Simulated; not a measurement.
**Geometry relaxation, with input and output: CO (part 2 of 2)**

The same run, continued: CO (disordered cell, 16 atoms in the cell); DFT PBE-D3(BJ), scalar-relativistic, plane waves, PAW, no spin polarisation; cutoff 420 eV, 1×1×1 k-mesh, Fermi–Dirac smearing of 0.05 eV. It belongs to a series of runs on one base structure; here: start relaxed.

Geometry of the input (Å; fractional positions):
```
7.7418  0.0000  0.0000
0.0000  7.7418  0.0000
0.0000  0.0000  7.7418
O  0.1518  0.1018  0.2340
C  0.2105  0.2068  0.1467
O  0.0906  0.7949  0.8964
C  -0.0286  0.8666  0.8441
O  0.5706  0.9112  -0.0307
C  0.5607  0.9225  0.1171
O  0.0945  0.6482  0.3248
C  0.0052  0.6221  0.2090
O  0.6000  0.4688  0.2033
C  0.6027  0.4719  0.0547
O  0.8047  0.1560  0.5468
C  0.9493  0.1724  0.5170
O  0.5719  0.7034  0.4553
C  0.6836  0.6071  0.4730
O  0.1994  0.4715  0.9369
C  0.1441  0.4425  0.8021
```

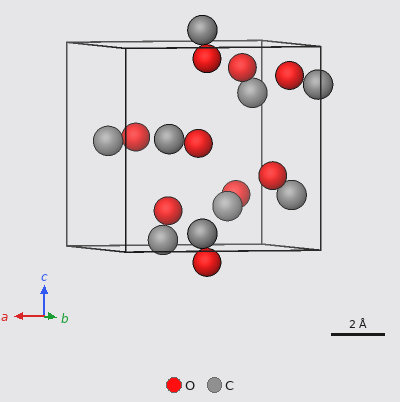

*The geometry at step 6 of the log (spheres-only view of the cell of the calculation, seen at an oblique angle).*

## Log, continued
```
--- Forces (eV/Å), atoms counted from 1 ---
  atom   1  O      0.03002752     0.04102038    -0.01548701
  atom   2  C     -0.02789742    -0.04100645     0.02260743
  atom   3  O     -0.09028751     0.02935814    -0.03362060
  atom   4  C      0.09344643    -0.01815986     0.02666694
  atom   5  O      0.05221200     0.03077295     0.16010620
  atom   6  C     -0.04950077    -0.02904221    -0.15817333
  atom   7  O     -0.07855765    -0.04167499    -0.08379085
  atom   8  C      0.08331921     0.03243336     0.09008553
  atom   9  O      0.02663663     0.01160384    -0.11576676
  atom  10  C     -0.02096507    -0.01342367     0.10071265
  atom  11  O      0.26076058     0.02808531    -0.06720252
  atom  12  C     -0.28170417    -0.02233873     0.06995247
  atom  13  O      0.19219700    -0.05836276     0.01248694
  atom  14  C     -0.19419031     0.06167674    -0.00751151
  atom  15  O     -0.11919809    -0.11373909    -0.23358056
  atom  16  C      0.12370023     0.10285492     0.23253370
  max |Σ_I F_I| component: 5.79e-5 eV/Å
--- Relaxed structure (11 steps of the walk, 9 accepted, 0 SCFs on fresh bases) ---
  F+E_penalty+E_count = -6533.70842464 eV   max|allowed force component| = 2.817e-1 eV/Å
  atoms:
    - { symbol: O, position: [0.149558263667548, 0.04240376188744979, 0.25393156001173134] }
    - { symbol: C, position: [0.22195202309464637, 0.1653219866279763, 0.21989950914530343] }
    - { symbol: O, position: [0.12914788232637398, 0.8741902168891171, 0.8367185523108375] }
    - { symbol: C, position: [-0.008804879640486658, 0.9113842011137001, 0.8033795246647443] }
    - { symbol: O, position: [0.545727169783807, 0.8985764838401752, -0.055303522252013536] }
    - { symbol: C, position: [0.6002446882804787, 0.9276510867033099, 0.07783824510262738] }
    - { symbol: O, position: [0.13765769500386957, 0.6363930358152992, 0.3673087089013283] }
    - { symbol: C, position: [0.04279365235082356, 0.5932969660273635, 0.2640234064577083] }
    - { symbol: O, position: [0.6112237306860879, 0.4256837145433108, 0.17261570728586265] }
    - { symbol: C, position: [0.6530926111300224, 0.43282607500390624, 0.03216260472132493] }
    - { symbol: O, position: [0.6684903581581597, 0.18606878429903093, 0.5513337648396751] }
    - { symbol: C, position: [0.8078417384895077, 0.19871517548298367, 0.5063772715623426] }
    - { symbol: O, position: [0.5334774575191695, 0.7177264265641095, 0.5357536371360742] }
    - { symbol: C, position: [0.6742331712279934, 0.6764264021624005, 0.541896243525601] }
    - { symbol: O, position: [0.2541733655994137, 0.47289837090557035, 0.8691007854288828] }
    - { symbol: C, position: [0.19031757232258592, 0.4083206121342979, 0.7535543011579708] }
```

## Trajectory as extended XYZ (Å, eV, eV/Å), 11 frames, from step=1 to step=11
```
16
Lattice="7.7418 0.0000 0.0000 0.0000 7.7418 0.0000 0.0000 0.0000 7.7418" Properties=species:S:1:pos:R:3:forces:R:3 step=1 energy=-6532.81286
O     1.1756    0.7882    1.8112    0.6779   1.0650  -1.1959
C     1.6297    1.6013    1.1360   -0.4794  -1.6236   1.3540
O     0.7016    6.1541    6.9400   -1.3393   1.2246  -0.6922
C    -0.2211    6.7090    6.5350    1.3217  -0.7467   0.5254
O     4.4177    7.0544   -0.2380   -0.1526   0.1110   1.6130
C     4.3407    7.1421    0.9064    0.1288  -0.0306  -1.6859
O     0.7316    5.0186    2.5148   -0.9012  -0.2754  -1.3239
C     0.0399    4.8161    1.6183    0.8782   0.2637   1.6131
O     4.6454    3.6292    1.5737   -0.1787  -0.4510  -2.2008
C     4.6662    3.6533    0.4238    0.0171  -0.0536   1.4927
O     6.2299    1.2075    4.2335    1.5148   0.1818  -0.3814
C     7.3496    1.3350    4.0025   -1.7109  -0.1115   0.5915
O     4.4272    5.4457    3.5250    1.1746  -0.9331   0.4655
C     5.2922    4.6998    3.6616   -1.0763   1.3401   0.3491
O     1.5434    3.6501    7.2533   -0.5320  -0.2235  -1.9691
C     1.1153    3.4260    6.2094    0.6561   0.2641   1.4440
16
Lattice="7.7418 0.0000 0.0000 0.0000 7.7418 0.0000 0.0000 0.0000 7.7418" Properties=species:S:1:pos:R:3:forces:R:3 step=2 energy=-6533.30749
O     1.1466    0.6646    1.7744    0.9353   1.2355  -0.9594
C     1.7503    1.4811    1.2308   -0.8801  -1.4372   1.0045
O     0.7217    6.3173    6.8997   -0.6726   0.5196  -0.3147
C    -0.2497    6.7599    6.4936    0.6770  -0.2974   0.2547
O     4.3948    7.0468   -0.2490   -0.0564   0.0349   0.3478
C     4.3508    7.1923    0.8791    0.0465   0.0041  -0.3969
O     0.7954    5.0311    2.5188   -1.0812  -0.3212  -1.0744
C    -0.0216    4.8000    1.7440    1.1371   0.3219   1.1871
O     4.5941    3.5073    1.4700   -0.0275  -0.0891  -0.9913
C     4.6823    3.6269    0.3375   -0.0214  -0.1042   0.7493
O     6.1758    1.2084    4.2111    1.0214   0.1883  -0.1191
C     7.3067    1.3653    4.1216   -1.1521  -0.1746   0.1539
O     4.4180    5.4706    3.6416    0.2259  -0.1859   0.1559
C     5.3027    4.7710    3.7917   -0.2183   0.3265   0.1693
O     1.6019    3.6881    7.1154   -0.1883  -0.1750  -0.6210
C     1.1151    3.3995    6.1261    0.2547   0.1542   0.4551
16
Lattice="7.7418 0.0000 0.0000 0.0000 7.7418 0.0000 0.0000 0.0000 7.7418" Properties=species:S:1:pos:R:3:forces:R:3 step=3 energy=-6533.46601
O     1.1401    0.5776    1.7882    0.7165   0.9273  -0.6732
C     1.7532    1.3956    1.2679   -0.6816  -1.0377   0.7056
O     0.7697    6.4137    6.8679   -0.4797   0.3380  -0.2257
C    -0.2077    6.8371    6.4617    0.4904  -0.2085   0.1807
O     4.3680    7.0409   -0.3157   -0.0275   0.0429   0.3857
C     4.3998    7.1930    0.8122    0.0239  -0.0271  -0.4186
O     0.9072    5.0115    2.5824   -0.7947  -0.2301  -0.7575
C     0.0841    4.7866    1.8189    0.8230   0.2237   0.8349
O     4.6310    3.4425    1.4749    0.0116  -0.0348  -0.6923
C     4.7524    3.5743    0.3488   -0.0281  -0.0832   0.5515
O     5.9869    1.2591    4.1694    0.7164   0.1223  -0.0747
C     7.1182    1.3936    4.0871   -0.8336  -0.1132   0.0895
O     4.3089    5.4810    3.7520    0.2400  -0.1884   0.1122
C     5.2295    4.8338    3.9204   -0.2326   0.2836   0.0766
O     1.6709    3.6875    7.0265   -0.1095  -0.1134  -0.3639
C     1.1727    3.4025    6.0439    0.1640   0.0988   0.2688
16
Lattice="7.7418 0.0000 0.0000 0.0000 7.7418 0.0000 0.0000 0.0000 7.7418" Properties=species:S:1:pos:R:3:forces:R:3 step=4 energy=-6533.56000
O     1.1514    0.4887    1.8050    0.5300   0.7058  -0.4405
C     1.7659    1.3248    1.3241   -0.5149  -0.7524   0.4785
O     0.8178    6.5205    6.8289   -0.3844   0.2134  -0.1873
C    -0.1757    6.8955    6.4171    0.3930  -0.1527   0.1497
O     4.3114    7.0251   -0.3661    0.1603   0.1980   1.3378
C     4.4729    7.1987    0.7566   -0.1578  -0.1976  -1.3608
O     0.9773    4.9948    2.6504   -0.4951  -0.1485  -0.4545
C     0.1478    4.7642    1.9019    0.5186   0.1396   0.4959
O     4.6631    3.3682    1.4517    0.0331   0.0115  -0.4896
C     4.8135    3.5178    0.3326   -0.0290  -0.0706   0.4256
O     5.7991    1.3020    4.1434    0.4452   0.0709  -0.0399
C     6.9312    1.4064    4.0661   -0.5353  -0.0621   0.0416
O     4.2150    5.4800    3.8587    1.1218  -0.6150   0.2296
C     5.2146    4.9448    4.0309   -1.1210   0.6684  -0.1353
O     1.7446    3.6836    6.9423   -0.0258  -0.0411  -0.1258
C     1.2350    3.4154    5.9631    0.0610   0.0327   0.0751
16
Lattice="7.7418 0.0000 0.0000 0.0000 7.7418 0.0000 0.0000 0.0000 7.7418" Properties=species:S:1:pos:R:3:forces:R:3 step=5 energy=-6533.63273
O     1.1417    0.4554    1.8660    0.2065   0.2621  -0.1688
C     1.7575    1.2984    1.4126   -0.1986  -0.2938   0.1918
O     0.8616    6.5838    6.7096   -0.2171   0.1201  -0.1003
C    -0.1541    6.9294    6.3323    0.2285  -0.0836   0.0819
O     4.3018    7.0109   -0.4074    0.0812   0.0872   0.6116
C     4.5014    7.1825    0.7024   -0.0807  -0.0903  -0.6285
O     1.0178    4.9591    2.7151   -0.2154  -0.0607  -0.2024
C     0.1901    4.7471    1.9645    0.2361   0.0555   0.2216
O     4.6879    3.3147    1.4298    0.0379   0.0206  -0.3246
C     4.8853    3.4606    0.3189   -0.0297  -0.0489   0.2937
O     5.6023    1.3377    4.1430    0.2316   0.0367  -0.0177
C     6.7329    1.4235    4.0516   -0.3024  -0.0238   0.0196
O     4.2119    5.5332    3.9480    0.4401  -0.2355   0.1004
C     5.2182    5.0292    4.1261   -0.4411   0.2655  -0.0520
O     1.8174    3.6705    6.8865   -0.0280  -0.0275  -0.0957
C     1.3113    3.3946    5.9076    0.0516   0.0172   0.0684
16
Lattice="7.7418 0.0000 0.0000 0.0000 7.7418 0.0000 0.0000 0.0000 7.7418" Properties=species:S:1:pos:R:3:forces:R:3 step=6 energy=-6533.66872
O     1.1436    0.4024    1.9077   -0.0087  -0.0238  -0.0010
C     1.7449    1.2732    1.4983    0.0093   0.0106   0.0204
O     0.9114    6.6599    6.6195   -0.3381   0.1202  -0.1290
C    -0.1331    6.9518    6.2733    0.3493  -0.0971   0.1153
O     4.2894    6.9886   -0.4455   -0.0026   0.0120   0.1098
C     4.5252    7.1710    0.6506    0.0023  -0.0153  -0.1172
O     1.0617    4.9443    2.7606    0.0383   0.0067   0.0312
C     0.2410    4.7204    2.0105   -0.0247  -0.0148  -0.0231
O     4.7107    3.2830    1.4111    0.0652   0.0349  -0.3597
C     4.9531    3.4072    0.3060   -0.0581  -0.0473   0.3404
O     5.4140    1.3704    4.1599    0.1296   0.0205  -0.0027
C     6.5392    1.4588    4.0267   -0.1774  -0.0118   0.0051
O     4.2023    5.5781    4.0352   -0.0714   0.0218   0.0022
C     5.2200    5.1022    4.1916    0.0711  -0.0065   0.0199
O     1.8780    3.6656    6.8378   -0.0553  -0.0359  -0.1335
C     1.3835    3.3534    5.8632    0.0712   0.0259   0.1222
16
Lattice="7.7418 0.0000 0.0000 0.0000 7.7418 0.0000 0.0000 0.0000 7.7418" Properties=species:S:1:pos:R:3:forces:R:3 step=7 energy=-6533.68579
O     1.1451    0.3495    1.9438    0.0204   0.0257  -0.0134
C     1.7292    1.2582    1.5949   -0.0215  -0.0255   0.0267
O     0.9595    6.7282    6.5330   -0.6234   0.1709  -0.1947
C    -0.1052    6.9985    6.2240    0.6316  -0.1537   0.1848
O     4.2598    6.9671   -0.4738    0.0404   0.0336   0.2204
C     4.5634    7.1598    0.6048   -0.0397  -0.0340  -0.2186
O     1.1049    4.9277    2.7983    0.2251   0.0641   0.2109
C     0.2927    4.6830    2.0490   -0.2186  -0.0762  -0.2081
O     4.7359    3.2672    1.3894    0.1235   0.0465  -0.5346
C     5.0148    3.3565    0.2879   -0.1183  -0.0497   0.5187
O     5.2387    1.3988    4.2095    0.5770   0.0566  -0.1032
C     6.3507    1.4974    3.9754   -0.6062  -0.0500   0.1082
O     4.1862    5.6116    4.1110   -0.1383   0.0510  -0.0128
C     5.2202    5.1652    4.2400    0.1391  -0.0459   0.0174
O     1.9378    3.6768    6.7865   -0.2234  -0.1755  -0.4541
C     1.4512    3.2848    5.8329    0.2323   0.1621   0.4524
16
Lattice="7.7418 0.0000 0.0000 0.0000 7.7418 0.0000 0.0000 0.0000 7.7418" Properties=species:S:1:pos:R:3:forces:R:3 step=8 energy=-6533.67544 accepted=F
O     1.1591    0.3244    1.9672    0.1344   0.2307  -0.0743
C     1.6952    1.2809    1.6651   -0.1329  -0.2322   0.0857
O     0.9920    6.7682    6.4644   -0.6048   0.1698  -0.1593
C    -0.0796    7.0558    6.1995    0.6074  -0.1557   0.1513
O     4.1985    6.9442   -0.4619    0.4033   0.2068   0.9911
C     4.6340    7.1673    0.5730   -0.3982  -0.2042  -0.9839
O     1.1155    4.9099    2.8328    0.0869   0.0258   0.0944
C     0.3451    4.6309    2.0494   -0.0853  -0.0371  -0.0888
O     4.7382    3.2876    1.3620    0.2291   0.0257  -0.7755
C     5.0760    3.3140    0.2711   -0.2266  -0.0250   0.7588
O     5.1363    1.4169    4.3022    1.7339   0.1917  -0.6465
C     6.2085    1.5316    3.8948   -1.7509  -0.1839   0.6529
O     4.1686    5.6109    4.1550   -0.0074  -0.0036  -0.0015
C     5.2266    5.2088    4.2358    0.0078   0.0059   0.0009
O     1.9767    3.6980    6.7496   -0.5247  -0.5610  -1.0076
C     1.4943    3.1810    5.8467    0.5300   0.5453   1.0034
16
Lattice="7.7418 0.0000 0.0000 0.0000 7.7418 0.0000 0.0000 0.0000 7.7418" Properties=species:S:1:pos:R:3:forces:R:3 step=9 energy=-6533.70218
O     1.1531    0.3312    1.9725    0.0149   0.0191  -0.0095
C     1.7158    1.2705    1.6731   -0.0133  -0.0179   0.0195
O     0.9943    6.7609    6.5005   -0.2001   0.0578  -0.0686
C    -0.0688    7.0406    6.2103    0.2036  -0.0468   0.0612
O     4.2446    6.9588   -0.4438    0.0234   0.0188   0.1112
C     4.6161    7.1711    0.6084   -0.0206  -0.0168  -0.1099
O     1.0648    4.9291    2.8369    0.0108  -0.0008   0.0071
C     0.3283    4.6137    2.0336   -0.0058  -0.0085  -0.0011
O     4.7394    3.2819    1.3604    0.0425   0.0196  -0.1924
C     5.0379    3.3643    0.2667   -0.0377  -0.0226   0.1752
O     5.1842    1.4344    4.2267    0.1814   0.0195  -0.0233
C     6.2836    1.5351    3.9549   -0.2043  -0.0162   0.0269
O     4.1435    5.5724    4.1302    0.0094  -0.0062   0.0063
C     5.2191    5.2190    4.2106   -0.0114   0.0097  -0.0020
O     1.9571    3.6418    6.7485   -0.0859  -0.0675  -0.1823
C     1.4721    3.2055    5.8171    0.0929   0.0590   0.1819
16
Lattice="7.7418 0.0000 0.0000 0.0000 7.7418 0.0000 0.0000 0.0000 7.7418" Properties=species:S:1:pos:R:3:forces:R:3 step=10 energy=-6533.68524 accepted=F
O     1.1643    0.3175    1.9837    0.1307   0.2335  -0.0636
C     1.7057    1.2875    1.7397   -0.1254  -0.2316   0.0702
O     1.0162    6.7798    6.4622    0.0220  -0.0033  -0.0072
C    -0.0488    7.0758    6.2057   -0.0214   0.0131   0.0017
O     4.2200    6.9519   -0.4172    0.1833   0.0984   0.4379
C     4.6711    7.1858    0.6023   -0.1801  -0.0952  -0.4359
O     1.0158    4.9550    2.8811   -0.8965  -0.6140  -1.2366
C     0.3814    4.5331    2.0197    0.8998   0.6058   1.2467
O     4.7422    3.3009    1.3276   -0.0017   0.0082  -0.0163
C     5.0611    3.3532    0.2395    0.0087  -0.0090  -0.0003
O     5.1409    1.4563    4.2673    0.1589   0.0168  -0.0328
C     6.2178    1.5572    3.9171   -0.1751  -0.0131   0.0357
O     4.1027    5.5174    4.1738    1.5391  -0.3120  -0.0026
C     5.2291    5.2881    4.1683   -1.5476   0.3117   0.0059
O     1.9776    3.6387    6.7145   -0.1116  -0.1082  -0.2269
C     1.4877    3.1324    5.8213    0.1169   0.0989   0.2241
16
Lattice="7.7418 0.0000 0.0000 0.0000 7.7418 0.0000 0.0000 0.0000 7.7418" Properties=species:S:1:pos:R:3:forces:R:3 step=11 energy=-6533.70842
O     1.1578    0.3283    1.9659    0.0300   0.0410  -0.0155
C     1.7183    1.2799    1.7024   -0.0279  -0.0410   0.0226
O     0.9998    6.7678    6.4777   -0.0903   0.0294  -0.0336
C    -0.0682    7.0557    6.2196    0.0934  -0.0182   0.0267
O     4.2249    6.9566   -0.4281    0.0522   0.0308   0.1601
C     4.6469    7.1816    0.6026   -0.0495  -0.0290  -0.1582
O     1.0657    4.9268    2.8436   -0.0786  -0.0417  -0.0838
C     0.3313    4.5932    2.0440    0.0833   0.0324   0.0901
O     4.7319    3.2955    1.3363    0.0266   0.0116  -0.1158
C     5.0561    3.3508    0.2490   -0.0210  -0.0134   0.1007
O     5.1753    1.4405    4.2683    0.2608   0.0281  -0.0672
C     6.2541    1.5384    3.9202   -0.2817  -0.0223   0.0700
O     4.1301    5.5565    4.1477    0.1922  -0.0584   0.0125
C     5.2197    5.2367    4.1952   -0.1942   0.0617  -0.0075
O     1.9677    3.6611    6.7284   -0.1192  -0.1137  -0.2336
C     1.4734    3.1611    5.8338    0.1237   0.1029   0.2325
```

## Key numbers

```csv
quantity,value
outcome,converged
electrons treated,80
free energy,−6533.7084 eV
Fermi energy,−2.182 eV
final volume,464.00 Å³
largest force (length of the vector) at the end,0.291 eV/Å
hardware,"1 thread of AMD EPYC (Zen 5), 16 GiB of memory available, shared host"
wall time,11 s
peak memory,0.49 GiB
```

## Remarks

The k-point mesh may be coarse for a cell of this size, so the results may not be converged.
